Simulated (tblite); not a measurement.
**Geometry relaxation of C5H6F3PS (part 1 of 4)**

- system: C5H6F3PS
- method: GFN2-xTB geometry optimisation, gas phase (tblite 0.8.0)

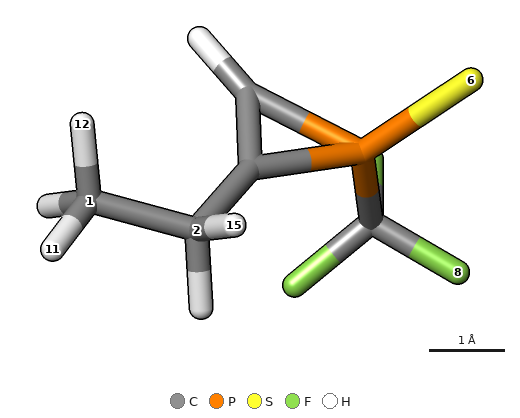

Figure 1. The input geometry (stick view, seen at a tilt; atoms are numbered from 1 in the order of the input).

Key numbers

```tsv
quantity	value
outcome	converged
total energy	−915.9117 eV
hardware	1 CPU thread, shared host
wall time	0.69 s
peak memory	0.18 GiB
```

Input
```
{"job": {"kind": "relax", "xc": "GFN2-xTB", "basis": "xTB"}, "charge": 0, "multiplicity": 1}
C     -2.493100    -0.352100    -0.213100
C     -1.204200    -0.690400     0.483500
C     -0.128500     0.242500     0.212700
C      0.254800     1.336000    -0.416500
P      1.479500     0.567600     0.558000
S      2.117900     1.490900     2.135500
C      2.523200    -0.219600    -0.611900
F      3.473600    -0.874500     0.084800
F      3.070600     0.720100    -1.386500
F      1.789800    -1.085400    -1.330300
H     -3.274100    -1.090200     0.031400
H     -2.874800     0.632300     0.096200
H     -2.380400    -0.342000    -1.290300
H     -0.880300    -1.700100     0.187000
H     -1.379400    -0.719700     1.575800
H     -0.102400     2.093600    -1.050600
```

The first line tells a small driver script what to run in tblite; the rest is the geometry in Å.

Command:
```bash
OMP_NUM_THREADS=1 python <driver script> task.json out
```

Output
```
step      E/eV     max force
  0    -915.07242    5.287
  1    -915.36799    3.030
  2    -915.58507    2.021
  3    -915.73314    0.916
  4    -915.79969    0.515
  5    -915.82123    0.306
  6    -915.83458    0.321
  7    -915.84711    0.402
  8    -915.85924    0.352
  9    -915.86917    0.207
 10    -915.87503    0.152
 11    -915.87860    0.127
 12    -915.88163    0.146
 13    -915.88499    0.146
 14    -915.88854    0.132
 15    -915.89158    0.120
 16    -915.89361    0.099
 17    -915.89496    0.093
 18    -915.89619    0.089
 19    -915.89742    0.078
 20    -915.89856    0.086
 21    -915.89953    0.072
 22    -915.90044    0.080
 23    -915.90142    0.085
 24    -915.90242    0.083
 25    -915.90321    0.065
 26    -915.90369    0.058
 27    -915.90399    0.034
 28    -915.90428    0.042
 29    -915.90460    0.043
 30    -915.90489    0.054
 31    -915.90510    0.044
 32    -915.90526    0.036
 33    -915.90540    0.034
 34    -915.90557    0.043
 35    -915.90576    0.041
 36    -915.90595    0.033
 37    -915.90614    0.039
 38    -915.90632    0.044
 39    -915.90649    0.036
 40    -915.90662    0.026
 41    -915.90670    0.020
 42    -915.90674    0.019
 43    -915.90679    0.019
 44    -915.90684    0.025
 45    -915.90689    0.023
 46    -915.90695    0.022
 47    -915.90702    0.024
 48    -915.90713    0.030
 49    -915.90729    0.047
 50    -915.90747    0.047
 51    -915.90760    0.030
 52    -915.90767    0.027
 53    -915.90772    0.023
 54    -915.90778    0.024
 55    -915.90784    0.019
 56    -915.90787    0.011
 57    -915.90790    0.014
 58    -915.90793    0.020
 59    -915.90798    0.025
 60    -915.90806    0.029
 61    -915.90815    0.028
 62    -915.90824    0.021
 63    -915.90830    0.021
 64    -915.90837    0.023
 65    -915.90845    0.030
 66    -915.90856    0.034
 67    -915.90873    0.037
 68    -915.90896    0.047
 69    -915.90920    0.041
 70    -915.90943    0.040
 71    -915.90963    0.038
 72    -915.90984    0.042
 73    -915.91004    0.037
 74    -915.91014    0.066
 75    -915.91013    0.059
 76    -915.91035    0.031
 77    -915.91044    0.022
 78    -915.91057    0.019
 79    -915.91064    0.018
 80    -915.91071    0.021
 81    -915.91076    0.021
 82    -915.91085    0.017
 83    -915.91096    0.024
 84    -915.91105    0.022
 85    -915.91113    0.018
 86    -915.91118    0.019
 87    -915.91124    0.022
 88    -915.91134    0.024
 89    -915.91142    0.021
 90    -915.91148    0.017
 91    -915.91153    0.017
 92    -915.91158    0.015
 93    -915.91164    0.012
 94    -915.91169    0.027
 95    -915.91172    0.012
 96    -915.91174    0.009
```

Trajectory as extended XYZ (Å, eV, eV/Å), 50 of the 97 frames kept, from step=0 to step=96
```
16
Properties=species:S:1:pos:R:3:forces:R:3 step=0 energy=-915.07242
C    -2.4931   -0.3521   -0.2131   -1.1380   0.2750  -0.0490
C    -1.2042   -0.6904    0.4835   -0.4170  -0.7280   0.6740
C    -0.1285    0.2425    0.2127   -3.8040  -1.7040  -0.5670
C     0.2548    1.3360   -0.4165   -0.5140   0.8970  -1.2750
P     1.4795    0.5676    0.5580    2.4070   2.5540   3.9540
S     2.1179    1.4909    2.1355    0.4610  -0.1310   0.2520
C     2.5232   -0.2196   -0.6119    1.2250  -0.9850  -0.5320
F     3.4736   -0.8745    0.0848    0.1050  -0.1230  -0.9490
F     3.0706    0.7201   -1.3865    0.3480  -0.6550  -0.4040
F     1.7898   -1.0854   -1.3303    0.7950  -0.0050  -0.3780
H    -3.2741   -1.0902    0.0314    0.3570   0.2390  -0.0570
H    -2.8748    0.6323    0.0962    0.2120  -0.2920  -0.0780
H    -2.3804   -0.3420   -1.2903    0.1080   0.0060  -0.1350
H    -0.8803   -1.7001    0.1870    0.0120   0.1420   0.0930
H    -1.3794   -0.7197    1.5758    0.1430  -0.0370  -0.2580
H    -0.1024    2.0936   -1.0506   -0.3000   0.5450  -0.2920
16
Properties=species:S:1:pos:R:3:forces:R:3 step=2 energy=-915.58507
C    -2.5201   -0.3475   -0.2153   -0.0460  -0.1780  -0.1280
C    -1.2293   -0.7166    0.4993   -0.4200   0.0980  -0.3360
C    -0.1860    0.2354    0.1869   -0.0750  -0.3890   0.1690
C     0.2415    1.3269   -0.4272   -0.3410   0.6630  -0.7170
P     1.5029    0.6228    0.6274   -0.9770   0.1280  -0.3220
S     2.1426    1.5009    2.1668    0.9920   0.7570   1.5900
C     2.5485   -0.2392   -0.6200   -0.1980   0.3300   0.4150
F     3.4828   -0.8825    0.0584    0.6320  -0.4870  -0.5090
F     3.0824    0.7010   -1.4000    0.3950  -0.4690  -0.4140
F     1.8130   -1.0855   -1.3409    0.5090  -0.0600  -0.2550
H    -3.2675   -1.0854    0.0301   -0.3210  -0.1350  -0.0030
H    -2.8701    0.6270    0.0949   -0.0400   0.1670   0.0640
H    -2.3775   -0.3417   -1.2932    0.0240   0.0090   0.0120
H    -0.8805   -1.6989    0.1896   -0.0490  -0.2680   0.0210
H    -1.3764   -0.7218    1.5726   -0.0480  -0.1080   0.3430
H    -0.1138    2.1142   -1.0637   -0.0370  -0.0600   0.0700
16
Properties=species:S:1:pos:R:3:forces:R:3 step=4 energy=-915.79969
C    -2.5380   -0.3523   -0.2219   -0.0670  -0.0630   0.0330
C    -1.2605   -0.7286    0.4949    0.4290   0.2460  -0.0700
C    -0.2060    0.2334    0.1729   -0.0270  -0.2910   0.3200
C     0.2169    1.3294   -0.4497   -0.1540   0.3580  -0.1650
P     1.4714    0.6685    0.6599    0.1840   0.3840   0.2890
S     2.1971    1.5335    2.2442    0.0500  -0.1830  -0.2190
C     2.5557   -0.2346   -0.6051    0.0700   0.1360   0.1620
F     3.5160   -0.9086    0.0184    0.1350  -0.0840  -0.2540
F     3.1070    0.6668   -1.4249    0.1420  -0.2260  -0.0040
F     1.8501   -1.0874   -1.3569    0.1650   0.0750   0.1030
H    -3.2828   -1.0903    0.0287   -0.3990  -0.0820  -0.0830
H    -2.8700    0.6312    0.0968   -0.0780   0.0040  -0.0130
H    -2.3755   -0.3413   -1.2951   -0.0660  -0.0140  -0.0400
H    -0.8853   -1.7111    0.1926   -0.2090  -0.0950   0.0430
H    -1.3782   -0.7289    1.5846   -0.0980  -0.0870  -0.0730
H    -0.1255    2.1291   -1.0736   -0.0790  -0.0750  -0.0290
16
Properties=species:S:1:pos:R:3:forces:R:3 step=6 energy=-915.83458
C    -2.5459   -0.3570   -0.2217   -0.0190  -0.0390   0.0370
C    -1.2548   -0.7251    0.4921   -0.0330  -0.0570   0.0220
C    -0.2032    0.2314    0.1799    0.2120   0.1380   0.1100
C     0.2039    1.3359   -0.4540    0.0100  -0.0180   0.2290
P     1.4677    0.6984    0.6749    0.1510   0.1290  -0.2520
S     2.2157    1.5347    2.2571    0.0540  -0.1050  -0.1130
C     2.5625   -0.2284   -0.5942    0.1350  -0.0210   0.0090
F     3.5315   -0.9193   -0.0036    0.0680   0.0010  -0.0060
F     3.1211    0.6484   -1.4315    0.1130   0.0420   0.0420
F     1.8667   -1.0837   -1.3547   -0.0700   0.0730   0.1880
H    -3.3047   -1.0939    0.0237   -0.1190   0.0770  -0.0960
H    -2.8740    0.6314    0.0962   -0.0690  -0.0900  -0.0350
H    -2.3789   -0.3421   -1.2967   -0.1020  -0.0290   0.0370
H    -0.8972   -1.7183    0.1957   -0.1430  -0.0020   0.0240
H    -1.3833   -0.7351    1.5829   -0.0560  -0.0480  -0.1150
H    -0.1347    2.1317   -1.0803   -0.1330  -0.0490  -0.0800
16
Properties=species:S:1:pos:R:3:forces:R:3 step=8 energy=-915.85924
C    -2.5509   -0.3632   -0.2190   -0.0380   0.0410  -0.0540
C    -1.2491   -0.7224    0.4896   -0.2840  -0.1250   0.0140
C    -0.1869    0.2336    0.1982    0.0090   0.0840  -0.0630
C     0.1961    1.3468   -0.4430    0.0160  -0.0730   0.1540
P     1.4809    0.7263    0.6637    0.0950  -0.0140  -0.3390
S     2.2303    1.5247    2.2520    0.1700   0.0260   0.1330
C     2.5765   -0.2239   -0.5858    0.1360  -0.0510  -0.0930
F     3.5472   -0.9259   -0.0166    0.0830   0.0040   0.1530
F     3.1392    0.6408   -1.4316    0.1100   0.1410  -0.0070
F     1.8700   -1.0756   -1.3373   -0.1660   0.0170   0.1090
H    -3.3298   -1.0908    0.0127    0.1300   0.1050  -0.0280
H    -2.8829    0.6250    0.0934   -0.0470  -0.0490  -0.0030
H    -2.3897   -0.3451   -1.2950   -0.0650  -0.0320   0.0180
H    -0.9164   -1.7239    0.1990    0.0100   0.0100  -0.0370
H    -1.3919   -0.7431    1.5740   -0.0330  -0.0110   0.0540
H    -0.1503    2.1257   -1.0887   -0.1260  -0.0740  -0.0120
16
Properties=species:S:1:pos:R:3:forces:R:3 step=10 energy=-915.87503
C    -2.5565   -0.3647   -0.2203   -0.0100   0.0770  -0.0630
C    -1.2562   -0.7245    0.4885   -0.0580   0.0170   0.0140
C    -0.1785    0.2346    0.2098   -0.1030  -0.1030  -0.0450
C     0.1899    1.3542   -0.4299   -0.0700  -0.0270  -0.0610
P     1.4997    0.7472    0.6423    0.0090  -0.0150   0.0330
S     2.2488    1.5160    2.2505    0.1230  -0.0180   0.0090
C     2.5948   -0.2230   -0.5852    0.0580   0.0220  -0.0570
F     3.5625   -0.9296   -0.0170    0.0250   0.0290   0.1050
F     3.1587    0.6425   -1.4318    0.0920   0.0180  -0.0460
F     1.8632   -1.0684   -1.3183   -0.0460   0.0090   0.0160
H    -3.3414   -1.0838    0.0037    0.1050  -0.0150   0.0470
H    -2.8925    0.6188    0.0915   -0.0430   0.0750   0.0220
H    -2.4011   -0.3491   -1.2941   -0.0080  -0.0050  -0.0830
H    -0.9297   -1.7274    0.1989    0.0610   0.0180  -0.0630
H    -1.4006   -0.7495    1.5710   -0.0480   0.0030   0.1040
H    -0.1686    2.1155   -1.0938   -0.0850  -0.0850   0.0680
16
Properties=species:S:1:pos:R:3:forces:R:3 step=12 energy=-915.88163
C    -2.5594   -0.3602   -0.2245    0.0170   0.0340  -0.0020
C    -1.2637   -0.7257    0.4899    0.0890   0.0490   0.0170
C    -0.1809    0.2306    0.2099    0.0150  -0.0790   0.0510
C     0.1837    1.3520   -0.4275   -0.0360  -0.0500  -0.0470
P     1.5053    0.7534    0.6369   -0.0670  -0.0300   0.1160
S     2.2638    1.5122    2.2513    0.0500  -0.0640  -0.1210
C     2.6050   -0.2215   -0.5886   -0.0250   0.0760   0.0410
F     3.5689   -0.9286   -0.0108   -0.0460   0.0610   0.0110
F     3.1716    0.6437   -1.4351    0.0600  -0.0890  -0.0320
F     1.8587   -1.0651   -1.3108    0.0780   0.0350  -0.0060
H    -3.3380   -1.0820    0.0037    0.0200  -0.0450   0.0380
H    -2.8984    0.6213    0.0919   -0.0220   0.0640  -0.0150
H    -2.4055   -0.3505   -1.2991    0.0030   0.0270  -0.0490
H    -0.9305   -1.7268    0.1950    0.0010   0.0460  -0.0270
H    -1.4068   -0.7516    1.5757   -0.0490  -0.0010  -0.0140
H    -0.1813    2.1076   -1.0920   -0.0880  -0.0350   0.0380
16
Properties=species:S:1:pos:R:3:forces:R:3 step=14 energy=-915.88854
C    -2.5614   -0.3527   -0.2293    0.0210  -0.0280   0.0490
C    -1.2675   -0.7242    0.4924    0.0210  -0.0060  -0.0090
C    -0.1806    0.2218    0.2139    0.0940   0.0600   0.0700
C     0.1742    1.3444   -0.4272    0.0360  -0.0610   0.0270
P     1.5052    0.7572    0.6366   -0.0530  -0.0520  -0.0010
S     2.2864    1.5037    2.2442    0.0260  -0.0340  -0.0920
C     2.6143   -0.2135   -0.5888   -0.0670   0.0560   0.0710
F     3.5728   -0.9226   -0.0023   -0.0760   0.0660  -0.0030
F     3.1915    0.6380   -1.4415    0.0070  -0.0920   0.0000
F     1.8598   -1.0584   -1.3028    0.1210   0.0320  -0.0290
H    -3.3319   -1.0828    0.0064    0.0010   0.0120  -0.0020
H    -2.9068    0.6286    0.0907    0.0300  -0.0280  -0.0670
H    -2.4105   -0.3498   -1.3075    0.0070   0.0550   0.0760
H    -0.9316   -1.7224    0.1884   -0.0530   0.0290   0.0190
H    -1.4178   -0.7541    1.5798   -0.0260  -0.0080  -0.1110
H    -0.2038    2.0957   -1.0871   -0.0890   0.0000   0.0020
16
Properties=species:S:1:pos:R:3:forces:R:3 step=16 energy=-915.89361
C    -2.5613   -0.3485   -0.2304    0.0070  -0.0300   0.0270
C    -1.2682   -0.7220    0.4930   -0.0460  -0.0300  -0.0260
C    -0.1759    0.2166    0.2228   -0.0140   0.0710   0.0060
C     0.1686    1.3378   -0.4262    0.0350   0.0080   0.0180
P     1.5047    0.7572    0.6348    0.0270  -0.0080  -0.0590
S     2.3061    1.4939    2.2316    0.0520   0.0260   0.0180
C     2.6183   -0.2036   -0.5853   -0.0210  -0.0190  -0.0120
F     3.5718   -0.9137    0.0059   -0.0350   0.0260   0.0720
F     3.2081    0.6292   -1.4461   -0.0210   0.0050   0.0110
F     1.8667   -1.0513   -1.2975    0.0520  -0.0250  -0.0650
H    -3.3278   -1.0825    0.0081   -0.0060   0.0320  -0.0130
H    -2.9119    0.6325    0.0856    0.0500  -0.0420  -0.0450
H    -2.4144   -0.3460   -1.3094    0.0250   0.0440   0.0850
H    -0.9362   -1.7181    0.1842   -0.0400  -0.0350   0.0200
H    -1.4287   -0.7569    1.5768   -0.0080  -0.0140  -0.0490
H    -0.2274    2.0842   -1.0821   -0.0570  -0.0110   0.0120
16
Properties=species:S:1:pos:R:3:forces:R:3 step=18 energy=-915.89619
C    -2.5605   -0.3485   -0.2290   -0.0080   0.0010  -0.0120
C    -1.2696   -0.7222    0.4916    0.0120  -0.0080  -0.0010
C    -0.1752    0.2178    0.2278   -0.0600  -0.0130  -0.0180
C     0.1684    1.3362   -0.4254   -0.0210   0.0550  -0.0150
P     1.5065    0.7565    0.6318    0.0360   0.0400   0.0060
S     2.3172    1.4907    2.2253    0.0430   0.0260   0.0100
C     2.6182   -0.2005   -0.5846    0.0160  -0.0470  -0.0560
F     3.5681   -0.9076    0.0148   -0.0070  -0.0020   0.0870
F     3.2135    0.6256   -1.4471   -0.0080   0.0530   0.0100
F     1.8735   -1.0501   -1.3001    0.0080  -0.0590  -0.0660
H    -3.3269   -1.0808    0.0082   -0.0390  -0.0010  -0.0040
H    -2.9107    0.6321    0.0806    0.0240   0.0250   0.0210
H    -2.4140   -0.3412   -1.3052    0.0380   0.0100  -0.0220
H    -0.9409   -1.7185    0.1836   -0.0090  -0.0540   0.0010
H    -1.4341   -0.7590    1.5722   -0.0040  -0.0170   0.0410
H    -0.2413    2.0784   -1.0787   -0.0220  -0.0080   0.0190
16
Properties=species:S:1:pos:R:3:forces:R:3 step=20 energy=-915.89856
C    -2.5606   -0.3484   -0.2286   -0.0060   0.0230  -0.0280
C    -1.2712   -0.7243    0.4909    0.0400  -0.0020   0.0310
C    -0.1779    0.2195    0.2301    0.0140  -0.0540  -0.0030
C     0.1667    1.3365   -0.4247   -0.0600   0.0270   0.0130
P     1.5091    0.7584    0.6295   -0.0180   0.0330   0.0220
S     2.3317    1.4903    2.2207    0.0040   0.0020  -0.0550
C     2.6187   -0.2010   -0.5878    0.0020  -0.0180  -0.0180
F     3.5634   -0.9017    0.0292   -0.0150  -0.0050   0.0190
F     3.2181    0.6254   -1.4474    0.0080   0.0260   0.0240
F     1.8820   -1.0535   -1.3082    0.0290  -0.0460  -0.0270
H    -3.3282   -1.0789    0.0080   -0.0470  -0.0010  -0.0170
H    -2.9073    0.6336    0.0774    0.0030   0.0470   0.0610
H    -2.4104   -0.3357   -1.3028    0.0260  -0.0250  -0.0780
H    -0.9457   -1.7224    0.1832    0.0090  -0.0170  -0.0010
H    -1.4392   -0.7622    1.5706    0.0100  -0.0160   0.0560
H    -0.2566    2.0734   -1.0744    0.0020   0.0260   0.0000
16
Properties=species:S:1:pos:R:3:forces:R:3 step=22 energy=-915.90044
C    -2.5611   -0.3467   -0.2301    0.0150   0.0170  -0.0070
C    -1.2715   -0.7267    0.4923   -0.0200  -0.0170   0.0220
C    -0.1787    0.2179    0.2316    0.0450  -0.0240   0.0070
C     0.1608    1.3377   -0.4226   -0.0550  -0.0300   0.0490
P     1.5094    0.7621    0.6276   -0.0440  -0.0070  -0.0430
S     2.3446    1.4905    2.2141   -0.0140   0.0010  -0.0660
C     2.6193   -0.2023   -0.5911   -0.0270   0.0180   0.0360
F     3.5590   -0.8973    0.0419   -0.0210  -0.0010  -0.0400
F     3.2228    0.6266   -1.4461    0.0100  -0.0170   0.0360
F     1.8913   -1.0592   -1.3163    0.0550  -0.0070   0.0110
H    -3.3320   -1.0767    0.0063    0.0010   0.0470  -0.0430
H    -2.9043    0.6375    0.0788    0.0130  -0.0070   0.0330
H    -2.4060   -0.3329   -1.3055    0.0000  -0.0260  -0.0110
H    -0.9492   -1.7266    0.1829    0.0090   0.0240   0.0130
H    -1.4427   -0.7661    1.5729    0.0250  -0.0100   0.0070
H    -0.2695    2.0712   -1.0711    0.0090   0.0380  -0.0050
16
Properties=species:S:1:pos:R:3:forces:R:3 step=24 energy=-915.90242
C    -2.5600   -0.3438   -0.2322    0.0270  -0.0010   0.0200
C    -1.2722   -0.7296    0.4951   -0.0570  -0.0210  -0.0080
C    -0.1773    0.2129    0.2344   -0.0290   0.0090  -0.0010
C     0.1502    1.3387   -0.4174   -0.0310  -0.0430   0.0200
P     1.5075    0.7654    0.6219   -0.0240  -0.0220  -0.0700
S     2.3560    1.4906    2.2010   -0.0080   0.0170  -0.0250
C     2.6179   -0.2027   -0.5922   -0.0110   0.0150   0.0330
F     3.5527   -0.8931    0.0527    0.0060  -0.0100  -0.0330
F     3.2281    0.6277   -1.4413    0.0120  -0.0190   0.0240
F     1.9045   -1.0661   -1.3238    0.0260   0.0220   0.0210
H    -3.3364   -1.0707    0.0008    0.0350   0.0610  -0.0450
H    -2.9000    0.6410    0.0830    0.0280  -0.0400  -0.0180
H    -2.4012   -0.3323   -1.3091   -0.0110   0.0030   0.0680
H    -0.9520   -1.7296    0.1837    0.0070   0.0200   0.0170
H    -1.4441   -0.7709    1.5764    0.0210  -0.0030  -0.0260
H    -0.2812    2.0714   -1.0674    0.0080   0.0120   0.0230
16
Properties=species:S:1:pos:R:3:forces:R:3 step=25 energy=-915.90321
C    -2.5587   -0.3425   -0.2325    0.0200  -0.0060   0.0230
C    -1.2733   -0.7312    0.4962   -0.0360  -0.0150  -0.0110
C    -0.1775    0.2105    0.2358   -0.0610   0.0090  -0.0030
C     0.1448    1.3384   -0.4148   -0.0190  -0.0260  -0.0120
P     1.5062    0.7661    0.6180   -0.0110  -0.0140  -0.0420
S     2.3601    1.4908    2.1939   -0.0060   0.0210  -0.0120
C     2.6169   -0.2025   -0.5919    0.0130   0.0000   0.0120
F     3.5499   -0.8914    0.0567    0.0230  -0.0160  -0.0130
F     3.2304    0.6278   -1.4383    0.0150  -0.0050   0.0110
F     1.9109   -1.0687   -1.3266   -0.0030   0.0230   0.0140
H    -3.3377   -1.0666   -0.0027    0.0220   0.0360  -0.0300
H    -2.8973    0.6417    0.0846    0.0270  -0.0230  -0.0280
H    -2.3993   -0.3320   -1.3092   -0.0030   0.0170   0.0630
H    -0.9530   -1.7304    0.1845    0.0070  -0.0010   0.0110
H    -1.4441   -0.7731    1.5773    0.0090  -0.0020  -0.0180
H    -0.2858    2.0719   -1.0651    0.0040   0.0010   0.0350
16
Properties=species:S:1:pos:R:3:forces:R:3 step=27 energy=-915.90399
C    -2.5568   -0.3415   -0.2318   -0.0050  -0.0030   0.0080
C    -1.2754   -0.7335    0.4969    0.0150  -0.0090   0.0050
C    -0.1805    0.2087    0.2370   -0.0330  -0.0040   0.0020
C     0.1389    1.3370   -0.4132   -0.0010  -0.0010  -0.0340
P     1.5045    0.7663    0.6132   -0.0060  -0.0060   0.0130
S     2.3636    1.4921    2.1863   -0.0160   0.0180  -0.0190
C     2.6168   -0.2025   -0.5912    0.0310  -0.0110  -0.0080
F     3.5484   -0.8907    0.0600    0.0280  -0.0180   0.0040
F     3.2334    0.6278   -1.4352    0.0190   0.0090   0.0000
F     1.9166   -1.0701   -1.3289   -0.0270   0.0130   0.0020
H    -3.3383   -1.0616   -0.0072   -0.0220  -0.0140   0.0000
H    -2.8935    0.6419    0.0848    0.0150   0.0250  -0.0100
H    -2.3973   -0.3306   -1.3068    0.0170   0.0240   0.0040
H    -0.9537   -1.7315    0.1857    0.0050  -0.0250   0.0000
H    -1.4439   -0.7752    1.5775   -0.0080  -0.0060   0.0110
H    -0.2903    2.0725   -1.0613   -0.0120   0.0070   0.0230
```

Hardware used: one thread of Arm Neoverse V2. The machine was shared with other jobs.
